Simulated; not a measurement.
Single-point calculation, with input and output: Mg$_{5}$NiS$_{6}$

The run: single-point calculation of Mg$_{5}$NiS$_{6}$ (P-31m, 12 atoms in the cell). Method and program: DFT PBE, scalar-relativistic, plane waves, PAW, spin-polarised.

The structure was made by a generator, so it may or may not be a known phase. Figures and captions count atoms from 1; the log counts them from 0 in places.

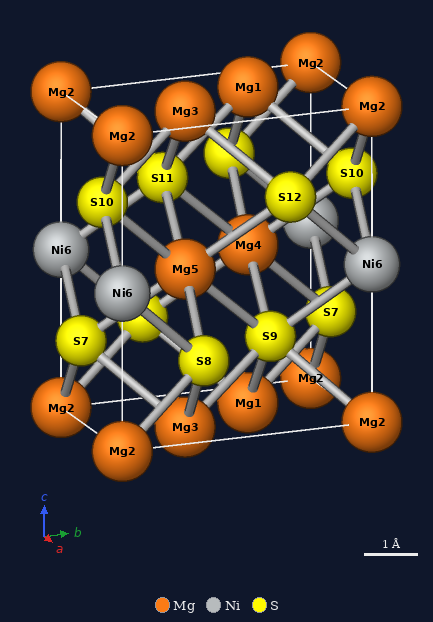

The structure (ball-and-stick view of the cell of the calculation, seen slightly off an axis; atoms are numbered from 1 in the order of the input). An atom can appear more than once, as a periodic image. Near neighbours in the periodic cell (some may lie outside the picture): Mg has 6 S at 2.58 to 2.63 Å; Ni has 6 S at 2.53 Å; S has 5 Mg at 2.58 to 2.63 Å and 1 Ni at 2.53 Å.

## Input file
```yaml
crystal:
  lattice:
    - [6.2862257288, 2.89e-08, 0.0]
    - [-3.1431128894, 5.4440311606, 0.0]
    - [0.0, 0.0, 6.0841209]
  atoms:
    - { symbol: Mg, position: [0.3333333333, 0.6666666667, 0.0] }
    - { symbol: Mg, position: [0.0, 0.0, 0.0] }
    - { symbol: Mg, position: [0.6666666667, 0.3333333333, 0.0] }
    - { symbol: Mg, position: [0.3333333333, 0.6666666667, 0.5] }
    - { symbol: Mg, position: [0.6666666667, 0.3333333333, 0.5] }
    - { symbol: Ni, position: [0.0, 0.0, 0.5], spin: 1.48 }
    - { symbol: S, position: [0.326382, 0.0, 0.256647] }
    - { symbol: S, position: [0.0, 0.326382, 0.256647] }
    - { symbol: S, position: [0.673618, 0.673618, 0.256647] }
    - { symbol: S, position: [0.673618, 0.0, 0.743353] }
    - { symbol: S, position: [0.326382, 0.326382, 0.743353] }
    - { symbol: S, position: [0.0, 0.673618, 0.743353] }
basis:
  ecutwfc: 420
kpoints:
  mp_grid: { grid: [6, 6, 6] }
  band_path: { path: [VBM, CBM], npoints: 2 }
hamiltonian:
  xc: pbe
scf:
  occupations: { method: gaussian, width: 0.02 }
output:
  forces: false
  stress: false
  eigenvalues: true
  populations: true
magnetization:
  spin_polarized: true
checkpoint:
  read: start.run
  write: ck
  compress: false
  write_wavefunctions: false
  write_every: 100000
```

Launched with:
```bash
dft run input.yaml --threads 4 --pin off --max-ram 8192MiB --backend cpu --events-out ev --progress --plain --runs-dir out
```

## Output
```
Warning: checkpoint.read: basis.xc_grid differs: saved 2, current 1 (points along each axis for each point of the dense box; where the key is left out runs that use forces, runs that use the stress, dielectric runs by a finite field, finite-displacement phonons, runs of phonons.displacement_patterns under a GGA or a meta-GGA, phonons by method: dfpt, dielectric runs by the response, runs on support functions, runs on PAW files under a meta-GGA or a hybrid on one, runs at kind: all_electron or under a hybrid on a GGA, runs under a text's formulas of a gradient, and runs on PAW files that evaluate rPW86 or Becke's exchange or LYP's correlation can take a finer level, which can go by the root key accuracy; a number is taken as typed: the saved number, typed, holds this deck to the state's level, where the deck is accepted there); the SCF iterates at this deck's level from the saved density; a trajectory continued from that state goes on on another energy surface; basis.xc_grid: 2, typed and accepted, keeps it on the saved one
Engine: dft, x86_64-unknown-linux-gnu
Pseudopotentials: kind: paw
Pseudopotential: Mg, paw, valence charge 10, recommended cutoff 420 eV (normal), Mg.paw
Pseudopotential: Ni, paw, valence charge 18, recommended cutoff 420 eV (normal), Ni.paw
Pseudopotential: S, paw, valence charge 6, recommended cutoff 420 eV (normal), S.paw
Functional definition: PBE
  parameter kappa = 0.804
  parameter beta = 0.06672455060314922
  exchange = pbe_x(kappa = kappa, mu = beta*pi^2/3)
  correlation = pbe_c(beta = beta)
Crystal: 12 atoms, lattice volume = 208.213 Å³
Basis set: ecut = 420 eV, 4089 PW (Γ)
Bands: 65, of which v1, the nominal top of the filled ones, is band 52 counted from 1 (51 counted from 0)
Symmetry: 12 space group operations
Space group: P-31m (ITA 162), of the structure as read, at distance tolerance 5.9e-5 Å
Magnetic group: BNS 162.73 (UNI 1303), of the structure as read, at distance tolerance 5.9e-5 Å
k-points: 34 of 216
Non-local potential: Mg, projectors of the file, l = 0: 3, l = 1: 2, l = 2: 1
Non-local potential: Ni, projectors of the file, l = 0: 3, l = 1: 2, l = 2: 3, l = 3: 1
Non-local potential: S, projectors of the file, l = 0: 2, l = 1: 2, l = 2: 2
PAW form: soft (Blöchl's): semilocal exchange-correlation on the pseudo side does not see the compensation charge
PAW one-centre angular grid: Mg, 110 points (default); XC on 64 Gauss nodes
PAW one-centre angular grid: Ni, 590 points (default); XC on 64 Gauss nodes
PAW one-centre angular grid: S, 110 points (default); XC on 64 Gauss nodes
Initial density: read from a saved state, or passed on in memory by an earlier SCF of this step, an earlier step, the calling program or the single point that the run made first
Starting moments: Σ|m| = 1.48 μB on 1 of 12 sites; this step starts from the density that it was given
Initial wavefunctions: pseudopotential atomic-orbital guess
Functional: x = pbe(κ = 0.804, μ = 0.2195149727645171), c = pbe(β = 0.06672455060314922)
iter 1 solved again at ethr=1.06e-7 eV; its pass at ethr=3.10e-3 eV (dr2=1.10e-4 eV) is discarded
SCF iter   1: F=—  HF=-20885.102576 eV  |F-HF|=—  |Δ(HF+E_count)|=         —  Δρ=4.83e-7 (↑4.74e-7 ↓4.83e-7)  dr2=7.54e-10  dr2_m=9.65e-12  M=2.000 μB ∫|m|=2.095 μB  β_m=0.30  ethr=1.06e-7  ⟨swp⟩=3.7  Hψ=30931  notcnv=0  defer=2
eigensolver tolerance schedule: the retry pair's looser diagonalisation over-reported the residual by 146002.86 of it (diagonalisation noise at an unbounded share of the residual, at the tolerance the schedule requests for it); recorded, not acted on — ethr = c·dr2/N_el stays at c = 1.0e-1
preconditioner: auto → Resta (q_TF=auto, 2.430 Å⁻¹)  ε∞=5.1  [insulator: Δε(μ)=0.598 eV  Ē_g=9.562 eV  σ=0.020 eV  W_gap=1.00  n_scr=58 (ndim 8)  ℏωp=19.3 eV  f_vac=0.000  D(μ)=0.00/eV (n_scr^D=0)  ε∞_Penn≈5.1]
spin=Collinear: Resta preconditioning applied to the charge; magnetization (m = ρ↑ − ρ↓) channel mixes plain (no charge-response kernel on spin).
SCF iter   2: F=—  HF=-20885.102504 eV  |F-HF|=—  |Δ(HF+E_count)|=   7.23e-5  Δρ=3.14e-7 (↑2.97e-7 ↓3.14e-7)  dr2=5.10e-10  dr2_m=1.45e-11  M=2.000 μB ∫|m|=2.095 μB  β_m=0.47  ethr=1.00e-12  ⟨swp⟩=7.7  Hψ=18367  notcnv=0
SCF iter   3: F=-20885.102504 eV  HF=-20885.102504 eV  |F-HF|=6.18e-11  |Δ(HF+E_count)|=  1.82e-10  Δρ=2.08e-7 (↑1.92e-7 ↓2.08e-7)  dr2=1.92e-10  dr2_m=1.75e-12  M=2.000 μB ∫|m|=2.095 μB  ethr=1.00e-12  ⟨swp⟩=1.0  Hψ=9132  notcnv=0
SCF 1 converged in 3 iterations: F = -20885.102504 eV  dr2 = 1.92e-10
  greatest PAW one-centre occupation: 1.002 electrons in one spin orbital (limit 2), on the Ni atom at site 5 (counted from 0), in its partial waves of l = 1
NSCF: frozen V_eff on 34 k-points
NSCF: frozen V_eff on 34 k-points
NSCF: frozen V_eff on 34 k-points
NSCF: frozen V_eff on 34 k-points
NSCF: frozen V_eff on 34 k-points
NSCF: frozen V_eff on 20 k-points
NSCF: frozen V_eff on 17 k-points
NSCF: frozen V_eff on 31 k-points
NSCF: frozen V_eff on 25 k-points
NSCF: frozen V_eff on 14 k-points
NSCF: frozen V_eff on 18 k-points
NSCF: frozen V_eff on 14 k-points
NSCF: frozen V_eff on 11 k-points
NSCF: frozen V_eff on 14 k-points
NSCF: frozen V_eff on 12 k-points
NSCF: frozen V_eff on 3 k-points
NSCF: frozen V_eff on 11 k-points
NSCF: frozen V_eff on 8 k-points
NSCF: frozen V_eff on 5 k-points
NSCF: frozen V_eff on 3 k-points
SCF converged after 3 iterations
Magnetization: 2.0000 μB (53.0000 up, 51.0000 down)
Absolute magnetization: 2.0938 μB (∫|ρ↑−ρ↓|, with the PAW one-centre terms)
Spin contamination: 0.0048 ħ² per cell (⟨S²⟩ above its minimum at these occupations)
Per-site moments (μB) at R_I (Å): [(0.015116292500923716, 1.085306539558357), (0.0027738892331251627, 1.0635551249975637), (0.015116292500923665, 1.085306539558357), (-0.00043365116694596157, 1.0658440477797464), (-0.0004336511669461257, 1.0658440477797462), (1.3414880115469114, 1.043687095487897), (0.07432364542110559, 1.043687095487897), (0.0743236454211054, 1.043687095487897), (0.07432364542110557, 1.043687095487897), (0.07432364542110542, 1.043687095487897), (0.07432364542110549, 1.0436870954878972), (0.07432364542110544, 1.043687095487897)]
Free energy (F): -20885.102504 eV
Harris-Foulkes:  -20885.102504 eV  (|F-HF|=6.18e-11)
Internal energy: -20885.102504 eV  (E = F + TS)
E sigma→0 (E₀):  -20885.102504 eV
Fermi energy:    7.631847 eV
--- Per-component energies (eV) ---
  E_band       = -2095.750838
  E_kinetic    = 1309.665415
  E_local      = -13586.133869  (includes V_loc(G=0)·N_el)
  E_nonlocal   = 1288.138739
  E_hartree    = 5212.785070
  E_xc         = -817.546360
  E_vxc        = -827.855538  (∫ρ·V_xc dr)
  E_paw        = -6699.591403  (= ΣΔE_a)
  E_vpaw       = -705.135258  (= ΣTr[D̂ρ^β])
  E_aug_tail   = 0.000538  (compensation charges beyond the density's cutoff)
  E_ewald      = -7592.420633
  E_smearing   = -0.000000  (= −TS)
  E_closure    = 0.000000  (closes the sum)
  Σ components = -20885.102504   (vs F -20885.102504, Δ=0.00e0)
--- Band table (eV; the first three rows and the last of 68) ---
  k-point 0 ↑: bands = ["-96.6760", "-68.0620", "-68.0618", "-67.8064", "-67.7838", "-67.7836", "-57.1085", "-57.0323", "-57.0323", "-34.8185", "-34.8185", "-34.8173", "-34.8166", "-34.8159", "-34.8159", "-34.5659", "-34.5659", "-34.5533", "-34.5428", "-34.5422", "-34.5382", "-34.5382", "-34.5355", "-34.5355", "-6.0289", "-4.7542", "-4.3808", "-4.3808", "-4.3688", "-4.3688", "1.7255", "2.1643", "2.5331", "3.2804", "3.2804", "3.9196", "3.9196", "3.9793", "4.0618", "4.0618", "4.1948", "4.5964", "4.5964", "5.3208", "5.3208", "5.5030", "5.7812", "5.7812", "6.5965", "6.7655", "6.7655", "6.8942", "6.8942", "9.8892", "10.3384", "10.4960", "11.5024", "13.9816", "14.2667", "14.3191", "14.3191", "14.3388", "14.3388", "14.6412", "14.6412"]
  k-point 1 ↑: bands = ["-96.6760", "-68.0620", "-68.0618", "-67.8064", "-67.7838", "-67.7836", "-57.1085", "-57.0323", "-57.0323", "-34.8185", "-34.8185", "-34.8171", "-34.8164", "-34.8159", "-34.8159", "-34.5659", "-34.5659", "-34.5533", "-34.5430", "-34.5424", "-34.5382", "-34.5382", "-34.5355", "-34.5355", "-5.9630", "-4.8667", "-4.3807", "-4.3807", "-4.3643", "-4.3643", "1.9814", "2.2499", "2.6149", "3.2203", "3.2203", "3.5523", "3.5523", "3.8047", "4.0347", "4.0639", "4.0639", "4.9220", "4.9220", "5.4470", "5.5517", "5.5517", "5.8545", "5.8545", "6.1356", "6.6831", "6.6831", "7.0070", "7.0070", "10.2557", "10.6785", "10.9053", "11.5521", "13.3399", "13.3399", "13.4198", "13.4198", "14.0184", "14.2682", "14.4901", "14.4901"]
  k-point 2 ↑: bands = ["-96.6760", "-68.0620", "-68.0618", "-67.8064", "-67.7838", "-67.7836", "-57.1085", "-57.0323", "-57.0323", "-34.8185", "-34.8185", "-34.8167", "-34.8161", "-34.8159", "-34.8159", "-34.5659", "-34.5659", "-34.5533", "-34.5434", "-34.5428", "-34.5382", "-34.5382", "-34.5355", "-34.5355", "-5.7747", "-5.1436", "-4.3793", "-4.3793", "-4.3563", "-4.3563", "2.4822", "2.6901", "2.8515", "3.0843", "3.0843", "3.2320", "3.2320", "3.4015", "3.6541", "3.9491", "3.9491", "4.8159", "5.3802", "5.3802", "5.6901", "5.7809", "5.7809", "6.1685", "6.1685", "6.5884", "6.5884", "7.2039", "7.2039", "11.1454", "11.5894", "11.6286", "11.6676", "12.3189", "12.3189", "12.4330", "12.4330", "13.9756", "14.0160", "14.2437", "14.3501"]
  k-point 33 ↓: bands = ["-94.9950", "-68.0569", "-68.0569", "-67.8058", "-67.7841", "-67.7841", "-55.4487", "-55.4036", "-55.4036", "-34.8129", "-34.8118", "-34.8118", "-34.8114", "-34.8114", "-34.8098", "-34.5648", "-34.5648", "-34.5534", "-34.5434", "-34.5434", "-34.5388", "-34.5372", "-34.5372", "-34.5355", "-5.0876", "-4.9804", "-4.9804", "-4.3560", "-4.3330", "-4.3330", "2.7120", "2.8014", "2.8014", "3.2259", "3.3764", "3.3764", "3.9137", "3.9414", "3.9414", "5.1372", "5.1372", "5.4467", "5.4467", "5.5002", "5.6279", "5.8973", "5.8973", "6.3332", "6.5894", "6.6076", "6.6076", "8.4800", "8.4800", "11.2237", "11.2644", "11.2644", "11.6951", "11.6951", "11.7886", "12.8832", "12.9345", "12.9345", "13.9440", "14.0215", "14.0215"]
--- Löwdin populations: 12 sites ---
  site symbol       q [e]    m [muB]
     0     Mg      8.5785     0.0105
     1     Mg      8.5505    -0.0016
     2     Mg      8.5785     0.0105
     3     Mg      8.5629    -0.0010
     4     Mg      8.5629    -0.0010
     5     Ni     17.2001     1.2840
     6      S      7.1652     0.1140
     7      S      7.1652     0.1140
     8      S      7.1652     0.1140
     9      S      7.1652     0.1140
    10      S      7.1652     0.1140
    11      S      7.1652     0.1140
  spilling = 0.009379 (of n_electrons = 104.000000)
```

## File populations.tsv
```
# site	symbol	l	j	q_up	q_dn
# orbitals = lowdin
# n_electrons = 104.000000
# spilling = 0.009379
0	Mg	0_2S	-	0.999051	0.999046
0	Mg	0_3S	-	0.295467	0.284972
0	Mg	1_2P	-	2.999975	2.999968
1	Mg	0_2S	-	0.999093	0.999088
1	Mg	0_3S	-	0.275373	0.276978
1	Mg	1_2P	-	2.999975	2.999974
2	Mg	0_2S	-	0.999051	0.999046
2	Mg	0_3S	-	0.295467	0.284972
2	Mg	1_2P	-	2.999975	2.999968
3	Mg	0_2S	-	0.999011	0.999003
3	Mg	0_3S	-	0.281937	0.282961
3	Mg	1_2P	-	2.999974	2.999974
4	Mg	0_2S	-	0.999011	0.999003
4	Mg	0_3S	-	0.281937	0.282961
4	Mg	1_2P	-	2.999974	2.999974
5	Ni	0_3S	-	0.999016	0.999089
5	Ni	0_4S	-	0.288487	0.286824
5	Ni	1_3P	-	2.999726	2.999644
5	Ni	2_3D	-	4.954846	3.672486
6	S	0_3S	-	0.931274	0.924971
6	S	1_3P	-	2.708337	2.600629
7	S	0_3S	-	0.931274	0.924971
7	S	1_3P	-	2.708337	2.600629
8	S	0_3S	-	0.931274	0.924971
8	S	1_3P	-	2.708337	2.600629
9	S	0_3S	-	0.931274	0.924971
9	S	1_3P	-	2.708337	2.600629
10	S	0_3S	-	0.931274	0.924971
10	S	1_3P	-	2.708337	2.600629
11	S	0_3S	-	0.931274	0.924971
11	S	1_3P	-	2.708337	2.600629
```

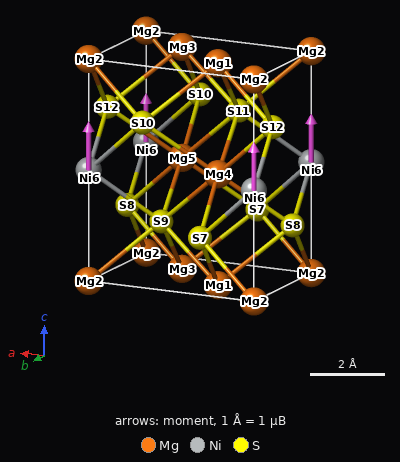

Magnetic moments of the sites as pink arrows (ball-and-stick view of the cell of the calculation, seen at an oblique angle; atoms are numbered from 1 in the order of the input); small moments hardly show. The run is collinear, so the axis drawn is arbitrary. Site moments: Ni6 (1.34 μB); all 6 S atoms (0.07 μB). They are counted near the atoms and needn't add up to the moment of the cell.

## Key numbers

| quantity | value |
| --- | --- |
| outcome | converged |
| space group (tolerance 0.01 Å) | P-31m (162) |
| electrons treated | 104 |
| free energy | −20885.1025 eV |
| Fermi energy | 7.632 eV |
| gap on the k-point mesh | 0.60 eV |
| gap on the band path | 0.60 eV |
| net moment of the cell | 2.00 μB |
| integrated absolute moment | 2.09 μB |
| hardware | 4 threads of Intel Xeon (Granite Rapids), 32 GiB of memory available, shared host |
| wall time | 40 s (CPU time 2.5 min) |
| peak memory | 1.1 GiB |

## Remarks

Warnings of the run: the state was not tested for a lower one. Semilocal DFT without U tends to delocalise the d electrons of such compounds and to underestimate the gap.
